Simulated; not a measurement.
## MgI2/MgI2 (1T bilayer): band gap by G0W0 on PBE

Wanted: the fundamental gap of MgI2/MgI2 (1T bilayer) with a many-body correction, and what it costs.

Program: an electronic-structure code. Level of theory: PBE, then G0W0 on it, plane waves, PAW. Results are calculated unless marked as measured.

## (1) Starting point

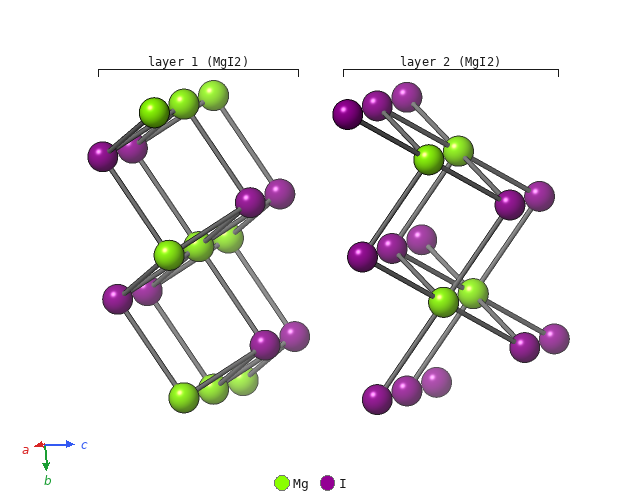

The starting structure, seen from the side, with the c axis across the page (magnesium green, iodine purple). 2×2×1 cells are drawn. Bonds to atoms that aren't drawn are left out. Some periodic images of atoms are drawn too.

The cell holds 6 atoms: 2 Mg and 4 I. Cell: a = 4.210 Å, b = 4.210 Å, c = 47.000 Å, α = 90.0°, β = 90.0°, γ = 120.0°. Regions: layer 1 (MgI2), 3 atoms (1 Mg and 2 I); layer 2 (MgI2), 3 atoms (1 Mg and 2 I). Vacuum lies along c.

The start is a generated structure, not a measured one. At the settings of the band run the largest force is still 0.10 eV/Å. Spin-orbit coupling is left out unless a step names it. The default PAW set here is soft_2. Its files were made with PBE. The Coulomb interaction is cut off across the vacuum.

## (2) Relaxing the structure

A relaxation at this level of theory: leftover forces would pass straight into the levels.

This step: DFT, PBE-D3(BJ), plane waves, PAW.

Contents of input.yaml:

```yaml
crystal:
  lattice:
    - [4.21, 0.0, 0.0]
    - [-2.105, 3.6459669499, 0.0]
    - [0.0, 0.0, 47.0]
  atoms:
    - { symbol: Mg, position: [0.0, 0.0, 0.4304255319] }
    - { symbol: I, position: [0.3333333333, 0.6666666667, 0.4659574468] }
    - { symbol: I, position: [0.6666666667, 0.3333333333, 0.3948936171] }
    - { symbol: Mg, position: [0.6666666667, 0.3333333333, 0.5695744681] }
    - { symbol: I, position: [0.3333333333, 0.6666666667, 0.6051063829] }
    - { symbol: I, position: [0.0, 0.0, 0.5340425532] }
  periodic: [true, true, false]
kpoints:
  mp_grid: { grid: [6, 6, 1] }
hamiltonian:
  xc: pbe
  dispersion: d3bj
scf:
  occupations: { method: fermi_dirac, width: 0.02 }
relax:
  f_tol: 0.01
  max_steps: 100
  cell: {}
output:
  write_density: true
  write_potential: true
  elf: true
  volumetric_format: npy
```

Launch:

```console
$ dft run input.yaml --threads 4 --pin off --max-ram 17510MiB --backend cpu --events-out ev --progress --plain --runs-dir out
```

Numbers of over 12 decimals in the logs are rounded to 6 here.

What it wrote:

```text
Engine: dft, aarch64-unknown-linux-gnu
Pseudopotentials: kind: paw
Pseudopotential: Mg, paw, valence charge 10, recommended cutoff 420 eV (normal), Mg.paw
Pseudopotential: I, paw, valence charge 17, recommended cutoff 420 eV (normal), I.paw
Functional definition: PBE
  parameter kappa = 0.804
  parameter beta = 0.066725
  exchange = pbe_x(kappa = kappa, mu = beta*pi^2/3)
  correlation = pbe_c(beta = beta)
Crystal: 6 atoms, lattice volume = 721.427 Å³
Basis set: ecut = 420 eV, 13939 PW (Γ), exchange–correlation on 60×60×640 points (8 copies of the dense FFT grid, shifted against one another)
Bands: 53, of which v1, the nominal top of the filled ones, is band 44 counted from 1 (43 counted from 0)
Symmetry: 6 space group operations
Space group: P3m1 (ITA 156), of the structure as read, at distance tolerance 9.0e-5 Å
k-points: 7 of 36 (time reversal used)
Non-local potential: Mg, projectors of the file, l = 0: 3, l = 1: 2, l = 2: 1
Non-local potential: I, projectors of the file, l = 0: 2, l = 1: 2, l = 2: 2, l = 3: 2
PAW form: soft (Blöchl's): semilocal exchange-correlation on the pseudo side does not see the compensation charge
PAW one-centre angular grid: Mg, 110 points (default); XC on 64 Gauss nodes
PAW one-centre angular grid: I, 590 points (default); XC on 64 Gauss nodes
Initial density: superposition of atomic densities (neutral atoms: chi_scale 0, normalization atom), corrected by the library's trained network
Initial wavefunctions: pseudopotential atomic-orbital guess
Functional: x = pbe(κ = 0.804, μ = 0.219515), c = pbe(β = 0.066725)
SCF iter   1: F=—  HF=-33907.162812 eV  |F-HF|=—  |Δ(HF+E_count)|=         —  Δρ=4.82e-4  dr2=7.00e-3  ethr=1.77e-3  ⟨swp⟩=23.6  Hψ=2577  notcnv=0
preconditioner: auto → Resta (q_TF=auto, 1.921 Å⁻¹)  ε∞=1.6  [insulator: Δε(μ)=3.533 eV  Ē_g=9.864 eV  σ=0.020 eV  W_gap=1.00  n_scr=106 (ndim 8)  ℏωp=7.8 eV  f_vac=0.710  D(μ)=0.00/eV (n_scr^D=0)  ε∞_Penn≈1.6  vacuum switching on, ρ_ref=7.1e-3 e/Å³]
SCF iter   2: F=—  HF=-33907.159196 eV  |F-HF|=—  |Δ(HF+E_count)|=   3.62e-3  Δρ=3.06e-4  dr2=2.04e-3  ethr=7.95e-6  ⟨swp⟩=4.7  Hψ=951  notcnv=0  defer=25
SCF iter   3: F=—  HF=-33907.159108 eV  |F-HF|=—  |Δ(HF+E_count)|=   8.86e-5  Δρ=1.52e-4  dr2=2.73e-4  ethr=2.32e-6  ⟨swp⟩=3.0  Hψ=516  notcnv=0  defer=25
SCF iter   4: F=—  HF=-33907.159323 eV  |F-HF|=—  |Δ(HF+E_count)|=   2.15e-4  Δρ=5.59e-5  dr2=3.64e-5  ethr=3.10e-7  ⟨swp⟩=3.0  Hψ=551  notcnv=0  defer=25
SCF iter   5: F=—  HF=-33907.159177 eV  |F-HF|=—  |Δ(HF+E_count)|=   1.45e-4  Δρ=1.68e-5  dr2=2.18e-6  ethr=4.13e-8  ⟨swp⟩=2.9  Hψ=509  notcnv=0  defer=25
SCF iter   6: F=—  HF=-33907.159181 eV  |F-HF|=—  |Δ(HF+E_count)|=   3.88e-6  Δρ=5.11e-6  dr2=6.25e-7  ethr=2.48e-9  ⟨swp⟩=3.0  Hψ=651  notcnv=0  defer=25
SCF iter   7: F=-33907.159182 eV  HF=-33907.159182 eV  |F-HF|=1.85e-7  |Δ(HF+E_count)|=   2.07e-7  Δρ=2.41e-6  dr2=9.47e-8  ethr=1.14e-10  ⟨swp⟩=12.0  Hψ=3020  notcnv=0
SCF 1 converged in 7 iterations: F = -33907.159182 eV  dr2 = 9.47e-8
  greatest PAW one-centre occupation: 1.000 electrons in one spin orbital (limit 2), on the Mg atom at site 0 (counted from 0), in its partial waves of l = 0
relax step   1: F+E_penalty+E_count = -33907.15918176 eV  Δ(F+E_penalty+E_count) = +0.000e0 eV  max|allowed force component| = 2.252e-1 eV/Å  Δτ_max = 0.0000 Å  P = -1.632 N/m  Ω = 721.427 Å³  fix = [c, alpha, beta]  reactions: c -0.000 N/m  (7 SCF iters, dr2 threshold 1.00e-7 eV, accepted)
[...]
relax step   2: F+E_penalty+E_count = -33907.18720543 eV  Δ(F+E_penalty+E_count) = -2.802e-2 eV  max|allowed force component| = 1.763e-1 eV/Å  Δτ_max = 0.1927 Å  P = -0.591 N/m  Ω = 711.602 Å³  energy of the carried Pulay correction = +2.362e-4 eV  fix = [c, alpha, beta]  reactions: c -0.000 N/m  (7 SCF iters, dr2 threshold 6.00e-7 eV, accepted)
[...]
relax step   3: F+E_penalty+E_count = -33907.19915951 eV  Δ(F+E_penalty+E_count) = -1.195e-2 eV  max|allowed force component| = 7.466e-2 eV/Å  Δτ_max = 0.0304 Å  P = -0.582 N/m  Ω = 706.940 Å³  energy of the carried Pulay correction = +3.494e-4 eV  fix = [c, alpha, beta]  reactions: c -0.000 N/m  (5 SCF iters, dr2 threshold 6.00e-7 eV, accepted)
[...]
relax step   4: F+E_penalty+E_count = -33907.20681008 eV  Δ(F+E_penalty+E_count) = -7.651e-3 eV  max|allowed force component| = 1.665e-2 eV/Å  Δτ_max = 0.0259 Å  P = -0.121 N/m  Ω = 695.589 Å³  energy of the carried Pulay correction = +6.282e-4 eV  fix = [c, alpha, beta]  reactions: c -0.000 N/m  (6 SCF iters, dr2 threshold 3.48e-7 eV, accepted)
[...]
relax step   5: F+E_penalty+E_count = -33907.20711948 eV  Δ(F+E_penalty+E_count) = -3.094e-4 eV  max|allowed force component| = 6.398e-3 eV/Å  Δτ_max = 0.0107 Å  P = +0.023 N/m  Ω = 693.854 Å³  energy of the carried Pulay correction = +6.712e-4 eV  fix = [c, alpha, beta]  reactions: c +0.000 N/m  (6 SCF iters, dr2 threshold 1.73e-8 eV, accepted)
[...]
relax step   6: F+E_penalty+E_count = -33907.20642182 eV  Δ(F+E_penalty+E_count) = +6.977e-4 eV  max|allowed force component| = 6.392e-3 eV/Å  Δτ_max = 0.0000 Å  P = +0.024 N/m  Ω = 693.854 Å³  fix = [c, alpha, beta]  reactions: c +0.000 N/m  stress off target by 2.43e-2 N/m on what of the cell is left free  SCF on the basis re-selected at this cell (its energy is not comparable with the rows above)  (6 SCF iters)
basis re-selected at this cell: Δ(F+E_penalty+E_count) = +6.977e-4 eV, ΔP = +0.001 N/m vs the last step (what re-selecting the basis moved, of the pressure what is left beyond the Pulay correction that the steps carried, after the strain that the cell walked since its last selection, with what the two solves' SCF thresholds leave and, on support functions, any second-order correction that the steps lacked; it is no m [...]
SCF converged after 6 iterations
Free energy (F): -33907.206422 eV
Harris-Foulkes:  -33907.206422 eV  (|F-HF|=4.37e-10)
Internal energy: -33907.206422 eV  (E = F + TS)
E sigma→0 (E₀):  -33907.206422 eV
Fermi energy:    -4.557179 eV
--- Per-component energies (eV) ---
  E_band       = -3232.826623
  E_kinetic    = 908.168513
  E_local      = -363535.827413  (includes V_loc(G=0)·N_el)
  E_nonlocal   = -171.205538
  E_hartree    = 180941.628903
  E_xc         = -570.587611
  E_vxc        = -589.711928  (∫ρ·V_xc dr)
  E_paw        = -19852.594348  (= ΣΔE_a)
  E_vpaw       = -1727.507869  (= ΣTr[D̂ρ^β])
  E_aug_tail   = -0.000062  (compensation charges beyond the density's cutoff)
  E_ewald      = 168374.851925
  E_disp       = -1.640791  (pairwise vdW)
  E_smearing   = -0.000000  (= −TS)
  E_closure    = -0.000000  (closes the sum)
  Σ components = -33907.206422   (vs F -33907.206422, Δ=0.00e0)
--- Forces (eV/Å), atoms counted from 1 ---
  atom   1  Mg    -0.00000000    -0.00000000     0.00008645
  atom   2  I      0.00000000     0.00000000     0.00333489
  atom   3  I      0.00000000    -0.00000000    -0.00630814
  atom   4  Mg    -0.00000000     0.00000000    -0.00034757
  atom   5  I     -0.00000000    -0.00000000     0.00639220
  atom   6  I      0.00000000     0.00000000    -0.00315810
  max |Σ_I F_I| component: 2.66e-7 eV/Å
--- 2D stress c σ (N/m, compression-positive) ---
        0.024344      -0.000000       0.000000
        0.000000       0.024344       0.000000
        0.000000       0.000000       0.000000
  P = ½ c Tr σ = 0.0243 N/m
--- Band table (eV; the first three rows and the last of 7) ---
  k-point 0: bands = [... 40 lower, -6.3807, -6.3807, -6.3267, -6.3267, -2.3711, -1.8831 (-1.8831°), -1.4305 (-1.4305°), -1.3670 (-1.3670°), ... 5 higher]
  k-point 1: bands = [... 40 lower, -6.8931, -6.6037, -6.4894, -6.4055, -1.6281 (-1.6281°), -1.5067 (-1.5067°), -0.8410 (-0.8410°), -0.7258 (-0.7258°), ... 5 higher]
  k-point 2: bands = [... 40 lower, -7.0812, -6.8007, -6.7604, -6.6450, -2.3236, -2.2040, -0.9828, -0.7622, ... 5 higher]
  k-point 6: bands = [... 40 lower, -7.3518, -7.1724, -7.1647, -6.9948, -1.9717, -1.9148, -0.2633, 0.0119, ... 5 higher]
  ° read free of the cell's end (the report's vacuum.weakly_bound_levels)
--- Relaxed structure (5 steps of the walk, 5 accepted, 1 SCFs on fresh bases) ---
  F+E_penalty+E_count = -33907.20642182 eV   max|allowed force component| = 6.392e-3 eV/Å   (the final SCF, on the basis selected at the relaxed cell)
  cell:  # Å, volume = 693.8539 Å³
    - [4.128761, 0.0, 0]
    - [-2.064381, 3.575612, 0]
    - [0, 0, 47.0]
  atoms:
    - { symbol: Mg, position: [-4.648018537903446e-18, 0, 0.427178] }
    - { symbol: I, position: [0.333333, 0.666667, 0.462856] }
    - { symbol: I, position: [0.666667, 0.333333, 0.391435] }
    - { symbol: Mg, position: [0.666667, 0.333333, 0.572818] }
    - { symbol: I, position: [0.333333, 0.666667, 0.608565] }
    - { symbol: I, position: [4.443557992132829e-18, 0, 0.537147] }
```

Elapsed: 40 s, on 4 threads of Arm Neoverse V1, shared host; peak memory 1.2 GiB; 2.6 min of CPU time.

The steps of the relaxation:

| step | energy less that of the first step (eV) | largest force component (eV/Å) | volume (Å³) |
| --- | --- | --- | --- |
| 1 | 0.0000 | 0.2252 | 721.43 |
| 2 | -0.0280 | 0.1763 | 711.60 |
| 3 | -0.0400 | 0.0747 | 706.94 |
| 4 | -0.0476 | 0.0166 | 695.59 |
| 5 | -0.0479 | 0.0064 | 693.85 |
| 6* | -0.0472 | 0.0064 | 693.85 |

Relaxation steps marked * repeat the geometry before them on a plane-wave basis chosen anew for their cell, so energy and pressure can jump there.

Forces are held to the 6 operations that the run works with; a distortion that breaks them can't arise in this run.

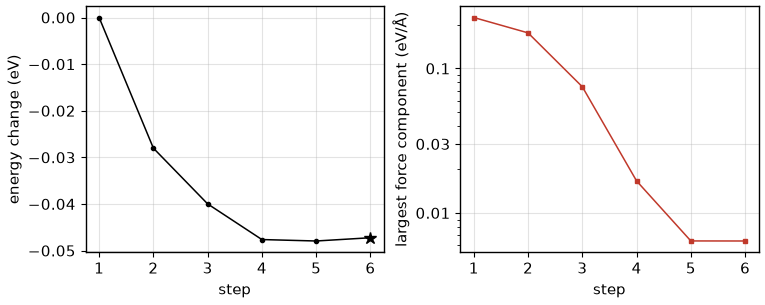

Energy and largest force along the relaxation. Stars mark steps on a basis chosen anew.

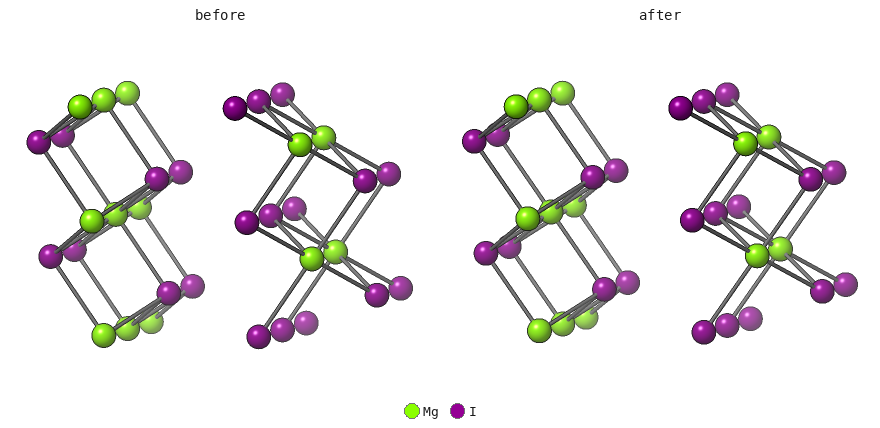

The structure before and after the relaxation, drawn at the same scale. Bonds to atoms that aren't drawn are left out.

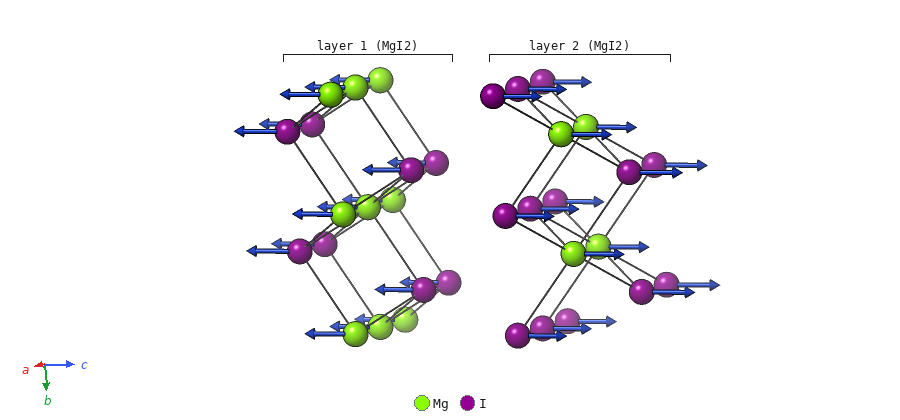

Displacements in the relaxation, exaggerated, measured against the changing cell; the longest in the cell stands for 0.16 Å. Bonds to atoms that aren't drawn are left out. 2×2×1 cells are drawn. Some periodic images of atoms are drawn too.

```
cell as run  before  after  change
      a (Å)   4.210  4.129  -1.9 %
      b (Å)   4.210  4.129  -1.9 %
```

The atoms that moved most (Å, along periodic axes as changes of fractional coordinates times the final cell, across vacuum about the mean position):

```
atom     dx     dy      dz  length
  I5  0.000  0.000   0.163   0.163
  I3  0.000  0.000  -0.163   0.163
 Mg1  0.000  0.000  -0.153   0.153
 Mg4  0.000  0.000   0.152   0.152
  I6  0.000  0.000   0.146   0.146
  I2  0.000  0.000  -0.146   0.146
```

Final coordinates:

```cif
data_structure
_symmetry_space_group_name_H-M 'P 1'
_symmetry_Int_Tables_number 1
_cell_length_a 4.1288
_cell_length_b 4.1288
_cell_length_c 47.0000
_cell_angle_alpha 90.000
_cell_angle_beta 90.000
_cell_angle_gamma 120.000
_cell_volume 693.85
loop_
_atom_site_label
_atom_site_type_symbol
_atom_site_fract_x
_atom_site_fract_y
_atom_site_fract_z
_atom_site_occupancy
Mg1 Mg 0.00000 0.00000 0.42718 1
I2 I 0.33333 0.66667 0.46286 1
I3 I 0.66667 0.33333 0.39144 1
Mg4 Mg 0.66667 0.33333 0.57282 1
I5 I 0.33333 0.66667 0.60857 1
I6 I 0.00000 0.00000 0.53715 1
```

## (3) The PBE band structure

Levels along a band path, at the cheap level, show where the edges lie and whether the meshes to come will hold them.

This step: DFT, PBE, plane waves, PAW.

The cell differs from the one that the last finished run ended in (c 47.000 → 43.600 Å).

Contents of input.yaml:

```yaml
crystal:
  lattice:
    - [4.1287612914, 0.0, 0.0]
    - [-2.0643806457, 3.5756121646, 0.0]
    - [0.0, 0.0, 43.6]
  atoms:
    - { symbol: Mg, position: [0.0, 0.0, 0.4214988166] }
    - { symbol: I, position: [0.3333333333, 0.6666666667, 0.4599594424] }
    - { symbol: I, position: [0.6666666667, 0.3333333333, 0.382969113] }
    - { symbol: Mg, position: [0.6666666667, 0.3333333333, 0.5784963122] }
    - { symbol: I, position: [0.3333333333, 0.6666666667, 0.617030887] }
    - { symbol: I, position: [0.0, 0.0, 0.5400439297] }
  periodic: [true, true, false]
kpoints:
  mp_grid: { grid: [6, 6, 1] }
  band_path:
    path:
      - [0, 0, 0]
      - [0.5, 0, 0]
      - [0.3333333333333, 0.3333333333333, 0]
      - [0, 0, 0]
    npoints: 10
hamiltonian:
  xc: pbe
scf:
  occupations: { method: fermi_dirac, width: 0.02 }
  n_extra_bands: 6
output:
  eigenvalues: true
  forces: true
  stress: true
  write_density: true
  write_potential: true
  elf: true
  volumetric_format: npy
```

What it wrote:

```text
[...]
Crystal: 6 atoms, lattice volume = 643.660 Å³
Basis set: ecut = 420 eV, 12409 PW (Γ), exchange–correlation on 60×60×600 points (8 copies of the dense FFT grid, shifted against one another)
Bands: 50, of which v1, the nominal top of the filled ones, is band 44 counted from 1 (43 counted from 0)
Symmetry: 6 space group operations
[...]
k-points: 7 of 36 (time reversal used)
[...]
SCF iter   1: F=—  HF=-33905.568714 eV  |F-HF|=—  |Δ(HF+E_count)|=         —  Δρ=5.10e-4  dr2=5.07e-3  ethr=1.77e-3  ⟨swp⟩=23.7  Hψ=2429  notcnv=0
[...]
SCF iter   7: F=-33905.565626 eV  HF=-33905.565626 eV  |F-HF|=1.52e-7  |Δ(HF+E_count)|=   1.92e-7  Δρ=1.85e-6  dr2=6.15e-8  ethr=1.14e-10  ⟨swp⟩=27.0  Hψ=3378  notcnv=0
SCF 1 converged in 7 iterations: F = -33905.565626 eV  dr2 = 6.15e-8
[...]
NSCF: frozen V_eff on 31 k-points
WARN: The input density's exchange-correlation potential varies sharply where the density is thin. Do not read a vacuum level from v_tot or v_xc, or from such a field of the output density. On a cell that repeats whose density bears no net charge and no dipole along the vacuum's axis use v_es (v_loc + v_h of the components); under efield.dipole_correction with no amplitude use v_es + v_field, which holds any external [...]
SCF converged after 7 iterations
Free energy (F): -33905.565626 eV
[...]
Internal energy: -33905.565626 eV  (E = F + TS)
E sigma→0 (E₀):  -33905.565626 eV
Fermi energy:    -4.556999 eV
[...]
--- Forces (eV/Å), atoms counted from 1 ---
  atom   1  Mg     0.00000000     0.00000000    -0.02658483
  atom   2  I      0.00000000     0.00000000    -0.00648231
  atom   3  I      0.00000000     0.00000000    -0.10239486
  atom   4  Mg    -0.00000000     0.00000000     0.02614076
  atom   5  I      0.00000000     0.00000000     0.10266124
  atom   6  I      0.00000000     0.00000000     0.00669009
  max |Σ_I F_I| component: 3.01e-5 eV/Å
--- 2D stress c σ (N/m, compression-positive) ---
        1.945638       0.000000       0.000000
        0.000000       1.945638       0.000000
        0.000000       0.000000       0.000000
  P = ½ c Tr σ = 1.9456 N/m
--- Band table (eV; the first three rows and the last of 7) ---
  k-point 0: bands = [... 40 lower, -6.3805, -6.3805, -6.3266, -6.3266, -2.3709, -1.8828 (-1.8828°), -1.4303 (-1.4303°), -1.3668 (-1.3668°), ... 2 higher]
  k-point 1: bands = [... 40 lower, -6.8930, -6.6036, -6.4892, -6.4054, -1.6279 (-1.6279°), -1.5064 (-1.5064°), -0.8404 (-0.8405°), -0.7249 (-0.7250°), ... 2 higher]
  k-point 2: bands = [... 40 lower, -7.0811, -6.8005, -6.7602, -6.6448, -2.3234, -2.2038, -0.9826, -0.7620, ... 2 higher]
  k-point 6: bands = [... 40 lower, -7.3516, -7.1721, -7.1646, -6.9946, -1.9716, -1.9145, -0.2631, 0.0122, ... 2 higher]
  ° read free of the cell's end (the report's vacuum.weakly_bound_levels)
```

It took 21 s on 4 threads; peak memory 1.4 GiB; 80 s of CPU time.

In the SCF lines HF is the Harris–Foulkes energy and dr2 the Hartree energy of the density residual, in eV; the loop may stop once dr2 is under the threshold and the program's other checks hold. Hψ counts applications of the Hamiltonian.

This step gave:

| Item | Value |
| --- | --- |
| filled bands | 44 |
| gap | 3.545 eV |
| valence top at | Γ |
| conduction bottom at | M |
| least direct gap | 3.956 eV |
| cell height | 43.6 Å |
| thickness between outer atoms | 10.21 Å |
| ionisation potential (top face) | 6.329 eV |
| electron affinity (top face) | 2.784 eV |

The gap is indirect, with the least direct gap 0.41 eV higher.

Electronic bands along the path, in eV, zero at the top of the highest nominally filled band:

```
point  band 41  band 42  band 43  band 44  band 45  band 46  band 47  band 48
    Γ    -0.05    -0.05     0.00     0.00     3.96     4.44     4.90     4.96
    M    -0.87    -0.66    -0.57    -0.44     3.54     3.69     5.27     5.36
    K    -1.03    -0.85    -0.84    -0.67     4.35     4.41     6.06     6.34
    Γ    -0.05    -0.05     0.00     0.00     3.96     4.44     4.90     4.96
```

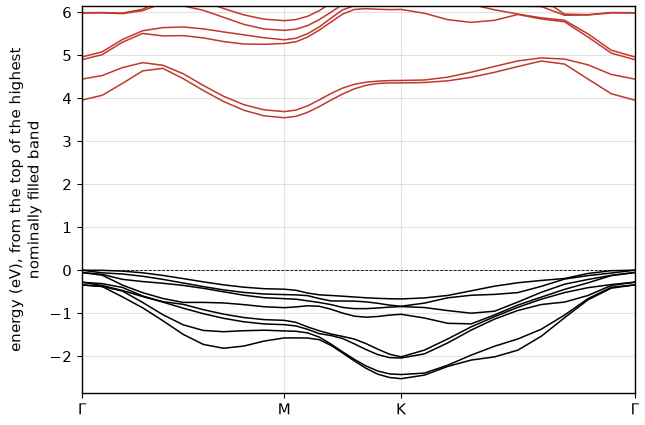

Electronic bands along the path; lines of filled and empty bands in two colours.

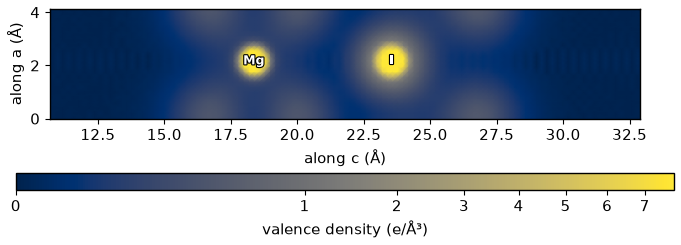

Valence density in the ca plane at fractional y = 0.000, with atoms of Mg and I within 0.2 Å of it. It is the smooth field of the valence electrons, not physical close to the nuclei. The map starts off the cell's origin, so that atoms lie inside it. The colour scale is stretched toward low values. The far vacuum is left out of the map.

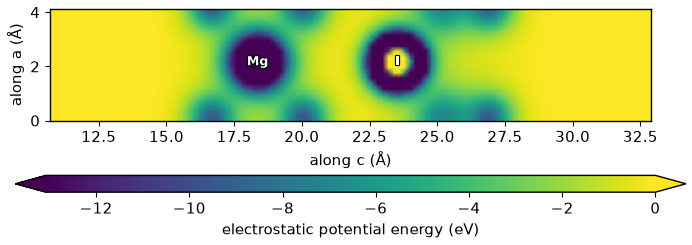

Electrostatic potential energy in the ca plane at fractional y = 0.000, with atoms of Mg and I within 0.2 Å of it. With pseudopotentials it is smooth inside the atoms' cores, unlike the true potential. The map starts off the cell's origin, so that atoms lie inside it. The far vacuum is left out of the map.

(Continued in part 2 of 2.)

[Paths, hosts, dates, memory and timing lines, banners, echoed tables and standing remarks are left out of the program output.]

[Logs are printed without paths, hosts, clocks, repeated set-up lines and the standing remarks that a program may print on its own settings, such as how far it seeks lower states.]

[Runs of the session that timed out or met a known fault of the program may be left out.]

[Cells called generated may have been cut or substituted from an entry of the Crystallography Open Database or the Materials Project.]

[Hosts, paths, dates, database ids (printed as entryN), source tags and the programs' standing remarks are cut or masked in the printed files.]
